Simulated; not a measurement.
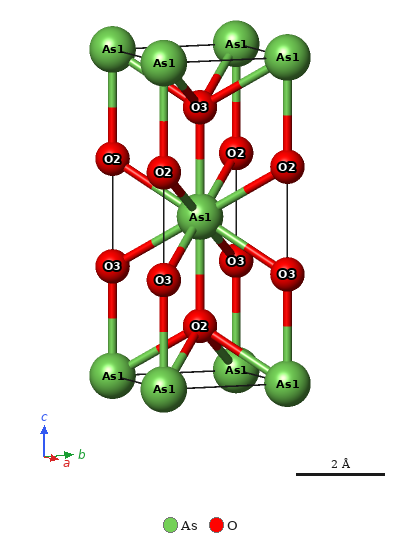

*The structure (ball-and-stick view of the cell 2 times as large as that of the calculation, set on its symmetry axes, seen slightly off an axis; atoms are numbered from 1 in the order of the input).*

**Single-point calculation of AsO2**

System: AsO2 (I4/mmm, 3 atoms in the cell).
Method: DFT PBE, scalar-relativistic, plane waves, PAW, no spin polarisation.

The structure was built on a prototype by a generator; it need not be a known phase. It belongs to a series of runs on one base structure; here: MoSi2 (C11b) type (I4/mmm, No. 139). Figures and captions count atoms from 1; the log counts them from 0 in places.

The input
```yaml
crystal:
  lattice:
    - [-1.5223487119, 1.5223487119, 3.7345116839]
    - [1.5223487119, -1.5223487119, 3.7345116839]
    - [1.5223487119, 1.5223487119, -3.7345116839]
  atoms:
    - { symbol: As, position: [0.0, 0.0, 0.0] }
    - { symbol: O, position: [0.665, 0.665, 0.0] }
    - { symbol: O, position: [0.335, 0.335, 0.0] }
basis:
  ecutwfc: 420
kpoints:
  mp_grid: { grid: [8, 8, 8] }
hamiltonian:
  xc: pbe
scf:
  occupations: { method: gaussian, width: 0.1 }
  lower_state_search: "off"
output:
  forces: true
  stress: true
  eigenvalues: true
```

Launched with:
```bash
dft run input.yaml --threads 1 --pin off --max-ram 2560MiB --backend cpu --events-out ev --progress --plain --runs-dir out
```

What the program printed
```
basis.fft_grid_basis auto: the FFT boxes are laid along the combinations [[1, 0, 1], [0, 1, 1], [0, 0, 1]] of the cell's own vectors, 3.045, 3.045 and 4.311 Å long. The dense box has 24×24×30 points. Along the cell's own vectors, as sized, it would have 30×30×30, 1.56 times as many. Of the 16 symmetry operations that the crystal satisfies within crystal.symmetry.tolerance (time reversal apart; of a slab, those that keep its plane) the dense box along the cell's own vectors carries 16, and the one as laid loses 12 of those. basis.fft_grid_basis: typed keeps the cell's own vectors: state it where this run's energies or levels are differenced outside the engine with another run's, or held beside a run that keeps those vectors.
Engine: dft, aarch64-unknown-linux-gnu
Pseudopotentials: kind: paw
Pseudopotential: As, paw, valence charge 15, recommended cutoff 420 eV (normal), As.paw
Pseudopotential: O, paw, valence charge 6, recommended cutoff 420 eV (normal), O.paw
Functional definition: PBE
  parameter kappa = 0.804
  parameter beta = 0.06672455060314922
  exchange = pbe_x(kappa = kappa, mu = beta*pi^2/3)
  correlation = pbe_c(beta = beta)
Crystal: 3 atoms, lattice volume = 34.620 Å³
Basis set: ecut = 420 eV, 649 PW (Γ), FFT grids on a1+a3, a2+a3, a3, exchange–correlation on 48×48×60 points (8 copies of the dense FFT grid, shifted against one another)
Bands: 18, of which v1, the nominal top of the filled ones, is band 14 counted from 1 (13 counted from 0)
Symmetry: 16 space group operations
Space group: I4/mmm (ITA 139), of the structure as read, at distance tolerance 3.3e-5 Å
k-points: 59 of 512
Non-local potential: As, projectors of the file, l = 0: 2, l = 1: 2, l = 2: 3, l = 3: 1
Non-local potential: O, projectors of the file, l = 0: 2, l = 1: 2, l = 2: 1
PAW form: soft (Blöchl's): semilocal exchange-correlation on the pseudo side does not see the compensation charge
PAW one-centre angular grid: As, 590 points (default); XC on 64 Gauss nodes
PAW one-centre angular grid: O, 110 points (default); XC on 64 Gauss nodes
Initial density: superposition of atomic densities (neutral atoms: chi_scale 0, normalization atom), corrected by the library's trained network
Initial wavefunctions: pseudopotential atomic-orbital guess
Functional: x = pbe(κ = 0.804, μ = 0.2195149727645171), c = pbe(β = 0.06672455060314922)
SCF iter   1: F=—  HF=-5984.801401 eV  |F-HF|=—  |Δ(HF+E_count)|=         —  Δρ=8.20e-3  dr2=8.06e-3  ethr=1.77e-3  ⟨swp⟩=5.0  Hψ=4790  notcnv=0
preconditioner: auto → Kerker (q_TF=auto, 2.618 Å⁻¹)  [metal: Δε(μ)=0.003 eV  Ē_g=11.871 eV  σ=0.100 eV  W_gap=0.02  n_scr=10 (ndim 8)  ℏωp=26.0 eV  f_vac=0.000  D(μ)=4.69/eV (n_scr^D=76)]
SCF iter   2: F=—  HF=-5984.799499 eV  |F-HF|=—  |Δ(HF+E_count)|=   1.90e-3  Δρ=3.69e-3  dr2=2.28e-3  ethr=2.99e-5  ⟨swp⟩=1.1  Hψ=1559  notcnv=0
SCF iter   3: F=—  HF=-5984.799169 eV  |F-HF|=—  |Δ(HF+E_count)|=   3.29e-4  Δρ=5.98e-4  dr2=1.33e-4  ethr=8.46e-6  ⟨swp⟩=2.0  Hψ=1552  notcnv=0
SCF iter   4: F=—  HF=-5984.799166 eV  |F-HF|=—  |Δ(HF+E_count)|=   3.88e-6  Δρ=1.52e-4  dr2=8.79e-6  ethr=4.91e-7  ⟨swp⟩=2.1  Hψ=1624  notcnv=0
SCF iter   5: F=—  HF=-5984.799150 eV  |F-HF|=—  |Δ(HF+E_count)|=   1.52e-5  Δρ=6.45e-5  dr2=1.34e-6  ethr=3.26e-8  ⟨swp⟩=2.1  Hψ=1682  notcnv=0
SCF iter   6: F=-5984.799150 eV  HF=-5984.799150 eV  |F-HF|=1.26e-8  |Δ(HF+E_count)|=   3.84e-8  Δρ=1.67e-5  dr2=4.65e-8  ethr=3.70e-10  ⟨swp⟩=2.1  Hψ=4019  notcnv=0
SCF 1 converged in 6 iterations: F = -5984.799150 eV  dr2 = 4.65e-8
  greatest PAW one-centre occupation: 1.000 electrons in one spin orbital (limit 2), on the As atom at site 0 (counted from 0), in its partial waves of l = 2
```

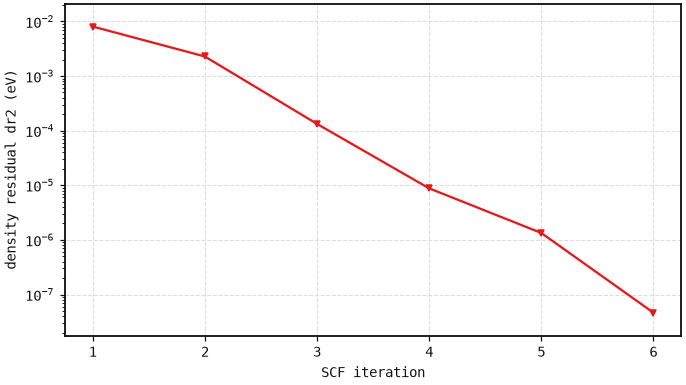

*Convergence of the self-consistent field: density residual dr2 against the SCF iteration.*

The residual falls at every step.

```
SCF converged after 6 iterations
Free energy (F): -5984.799150 eV
Harris-Foulkes:  -5984.799150 eV  (|F-HF|=1.26e-8)
Internal energy: -5984.775417 eV  (E = F + TS)
E sigma→0 (E₀):  -5984.787284 eV
Entropy (-TS):   -0.023733 eV (-7.911 meV/atom)
Fermi energy:    8.425292 eV
--- Per-component energies (eV) ---
  E_band       = -246.534711
  E_kinetic    = 437.301500
  E_local      = -1973.794169  (includes V_loc(G=0)·N_el)
  E_nonlocal   = -573.968746
  E_hartree    = 979.561383
  E_xc         = -222.340939
  E_vxc        = -261.471943  (∫ρ·V_xc dr)
  E_paw        = -2146.853730  (= ΣΔE_a)
  E_vpaw       = 166.280406  (= ΣTr[D̂ρ^β])
  E_aug_tail   = 0.004449  (compensation charges beyond the density's cutoff)
  E_ewald      = -2484.685166
  E_smearing   = -0.023733  (= −TS)
  E_closure    = -0.000000  (closes the sum)
  Σ components = -5984.799150   (vs F -5984.799150, Δ=0.00e0)
--- Forces (eV/Å), atoms counted from 1 ---
  atom   1  As     0.00000000     0.00000000     0.00000000
  atom   2  O      0.00000000     0.00000000    -1.40357438
  atom   3  O      0.00000000    -0.00000000     1.40357438
  max |Σ_I F_I| component: 2.22e-16 eV/Å
--- Stress (GPa, compression-positive) ---
      -12.960822       0.000000      -0.000000
        0.000000     -12.960822       0.000000
        0.000000       0.000000     -19.499067
  P = ⅓ Tr σ = -15.1402 GPa (-151.402 kbar)
--- Band table (eV; the first three rows and the last of 59) ---
  k-point 0: bands = ["-28.0223", "-28.0014", "-27.9868", "-27.9868", "-27.9813", "-10.2138", "-6.9423", "-0.5003", "5.4066", "5.8243", "6.6827", "6.6827", "7.2423", "7.2423", "12.9906", "13.7962", "13.7962", "17.7031"]
  k-point 1: bands = ["-28.0166", "-27.9992", "-27.9879", "-27.9878", "-27.9836", "-9.9381", "-6.9950", "-0.5437", "4.6625", "5.0839", "6.3538", "6.7016", "7.8111", "8.2507", "12.6364", "12.9254", "13.0681", "20.0687"]
  k-point 2: bands = ["-28.0026", "-27.9938", "-27.9903", "-27.9902", "-27.9893", "-9.2164", "-7.1498", "-0.6545", "4.5117", "4.9563", "5.5219", "5.6412", "7.3594", "8.6940", "11.9238", "12.2590", "13.2619", "22.9879"]
  k-point 58: bands = ["-28.0224", "-28.0011", "-27.9864", "-27.9864", "-27.9813", "-9.0153", "-8.3988", "-1.7602", "5.5650", "5.5650", "7.1444", "8.5762", "8.5762", "8.6152", "10.8346", "14.1751", "14.1751", "16.7348"]
```

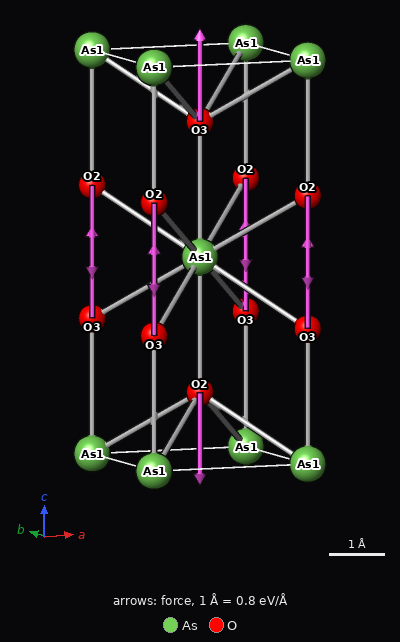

*Forces on the atoms as pink arrows (ball-and-stick view of the cell 2 times as large as that of the calculation, set on its symmetry axes, seen slightly off an axis; atoms are numbered from 1 in the order of the input).*

The largest act on O2, O3 (1.40 eV/Å). The geometry is not a stationary point of this energy.

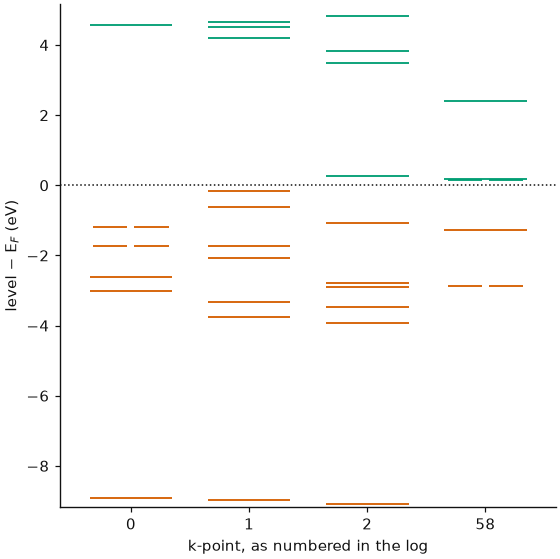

*Kohn–Sham levels near the Fermi level (dotted) at the few k-points that the log prints; levels within 0.02 eV of each other stand side by side.*

The system is metallic on the full mesh.

Results in brief

```json
{"quantity": "outcome", "value": "converged"}
{"quantity": "space group (tolerance 0.01 Å)", "value": "I4/mmm (139)"}
{"quantity": "electrons treated", "value": "27"}
{"quantity": "free energy", "value": "−5984.7992 eV"}
{"quantity": "Fermi energy", "value": "8.425 eV"}
{"quantity": "gap on the k-point mesh", "value": "none (metallic)"}
{"quantity": "pressure", "value": "−15.14 GPa"}
{"quantity": "largest force (length of the vector)", "value": "1.404 eV/Å"}
{"quantity": "hardware", "value": "1 thread of Arm Neoverse V2, 24 GiB of memory available, shared host"}
{"quantity": "wall time", "value": "1.7 s"}
{"quantity": "peak memory", "value": "0.3 GiB"}
```

Notes

The cell holds an odd number of electrons but the run has no spin polarisation, so it comes out as a metal. The cell is under a tension of 15.1 GPa at this level, so it is not at its equilibrium volume.
